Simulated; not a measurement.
CClOSi (charge −1, triplet)

The calculation's input:

```
crystal:
  periodic: [false, false, false]
  atoms:
    - {symbol: C, position_ang: [-1.241645, -1.163825, -0.364240]}
    - {symbol: Cl, position_ang: [-1.422729, -3.673295, 1.532493]}
    - {symbol: O, position_ang: [-1.152561, -0.200680, -1.090695]}
    - {symbol: Si, position_ang: [-2.681596, -2.213164, 0.321222]}
basis:
  gaussian:
    orbitals: def2-TZVPD
total_charge: -1
hamiltonian:
  xc: {name: PBE0}
output: {forces: true, orbitals: {seedname: orbitals}}
magnetization:
  spin_polarized: true
  initial_magnetization: 2
```

Launched as:

```sh
dft run input.yaml --threads 1 --pin off --max-ram 2610MiB --events-out events.jsonl --progress --plain --runs-dir runs
```

Geometry: B3LYP-D3(BJ)/def2-SVPD; the highest occupied orbital lies above zero, a sign that basis and functional describe the outermost electron poorly.

The calculation used isolated molecule in a Gaussian basis; Kohn-Sham density functional theory, functional PBE0.

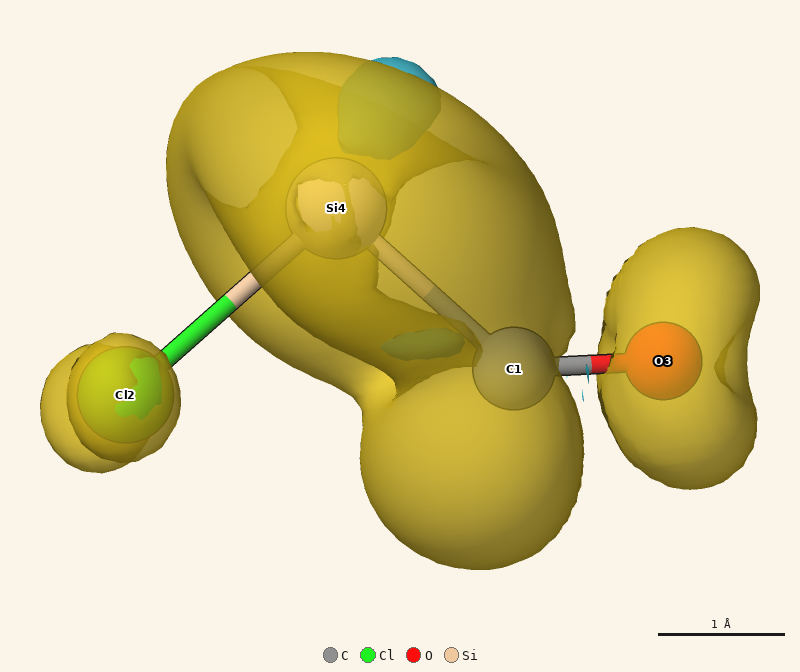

Figure 1. Isosurfaces of the spin density at +0.02 (yellow) and −0.02 e/Å³ (cyan), seen at a tilt.

Which atoms carry the spin?

The unpaired spin (2 electrons) lies mostly on Si4 (about 0.9), C1 (about 0.6), O3 (about 0.4) and Cl2 (about 0.1), in electrons by Hirshfeld's partition.

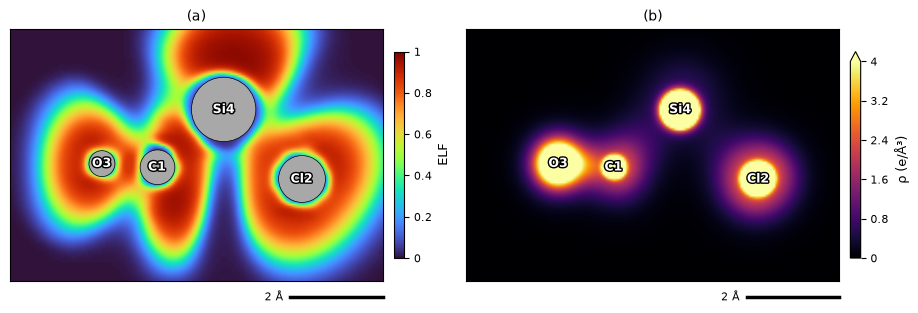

Figure 2. (a) ELF; (b) electron density on the molecular plane. Grey discs cover the atomic cores in the ELF map.

Interpret the plot.

- The plane passes through C, Cl, O and Si nuclei.
- C–O (1.21 Å): ρ at the midpoint is about 3.4 e/Å³; the ELF peaks at about 0.85 between the atoms: a short, multiple covalent bond.
- C–Si (1.91 Å): ρ is about 0.82 e/Å³ halfway; the ELF peaks at about 0.95 between the atoms, as expected for localised, covalent bonding.
- Si–Cl (2.28 Å): ρ is about 0.59 e/Å³ halfway, with its minimum of 0.45 e/Å³ about 0.8 Å from Si; the ELF peaks at about 0.85 between the atoms (a shared but strongly polarised pair).
- The ELF also peaks beside Cl2, C1, O3 and Si4, away from the bonds: non-bonding electrons, paired or unpaired.

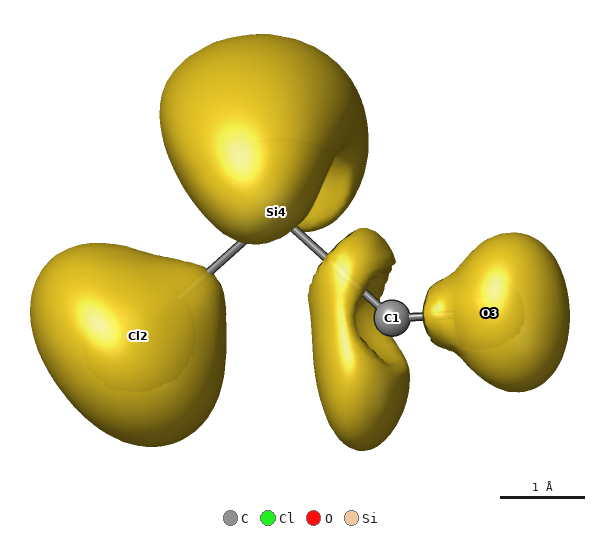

Figure 3. Isosurface of the electron localisation function at 0.75 (yellow), seen at a tilt. Only the valence region is drawn (cores and ρ < 0.01 e/Å³ removed).

Identify the bonds, lone pairs and shells in this picture.

The surface consists of one region on C in which the atom's valence shell and bonds are merged, one region on Cl in which the atom's valence shell and bonds are merged, one region on O in which the atom's valence shell and bonds are merged and one lobe on Si, pointing away from the bonds (non-bonding electrons).

Timing: the run behind this (4 atoms in its input) took 19 s (wall time) on one thread of Intel Xeon at 2.5 GHz (Skylake/Cascade Lake). The host was shared, and the program was a development build.
